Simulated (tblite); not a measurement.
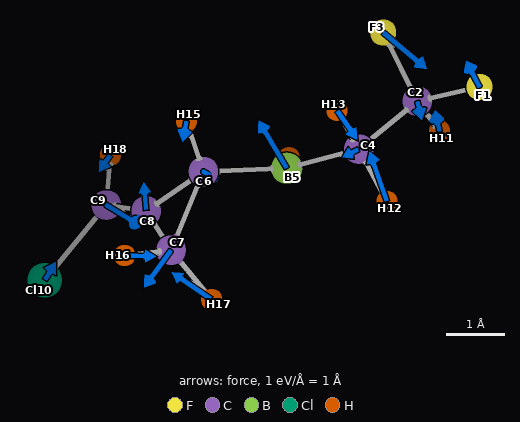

Starting geometry of C₆H₈BClF₂ with the computed forces as blue arrows. A ball-and-stick model, seen from a free direction.

The calculation used tblite 0.8.0, GFN2-xTB geometry optimisation, gas phase. 

### What follows when this structure is relaxed?

It isn't relaxed: the largest force vector, on a C atom, is 1.44 eV/Å. The final displacements have little in common with the starting forces (cosine between the two patterns 0.19). Over 124 geometry steps the energy falls by 56.9 kJ/mol. An H atom moves most after the best rigid fit: 1.45 Å. Largest moves by element: H 1.45 Å, F 1.07 Å, Cl 0.85 Å, C 0.49 Å, B 0.45 Å. Near-neighbour distances that change, for instance: B–C 1.587 → 1.540 Å, C–C 1.482 → 1.447 Å, C–C 1.508 → 1.540 Å, C–H 1.108 → 1.081 Å. Among the angles between lasting bonds that change: C–C–H 120.6° → 113.3°, B–C–C 111.4° → 118.2°, B–C–H 105.9° → 112.1°. Among other motions, torsion angles change about B–C by about 65°.

The GFN2-xTB geometry optimisation behind this (18 atoms in its input) needed 3.4 s (wall time) on one thread of Intel Xeon at 2.5 GHz, with a peak memory of 0.18 GiB. The host was shared, so the time is rough.
